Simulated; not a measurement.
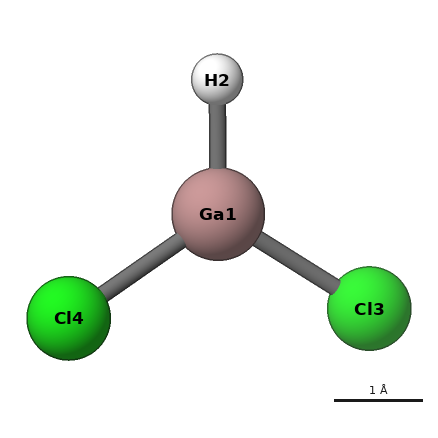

Atoms carry their numbers in the input. Computed geometry: PBE0-D4/def2-TZVP optimisation.

List the bonds and their lengths.

| bond | length (Å) |
| --- | --- |
| Ga1–H2 | 1.545 |
| Ga1–Cl3 | 2.128 |
| Ga1–Cl4 | 2.128 |

The PBE0-D4/def2-TZVP relaxation behind this (4 atoms in its input) needed 7 s (wall time) on 4 threads of AMD EPYC 7R13. The host was shared, so the time is rough. The program was a development build.
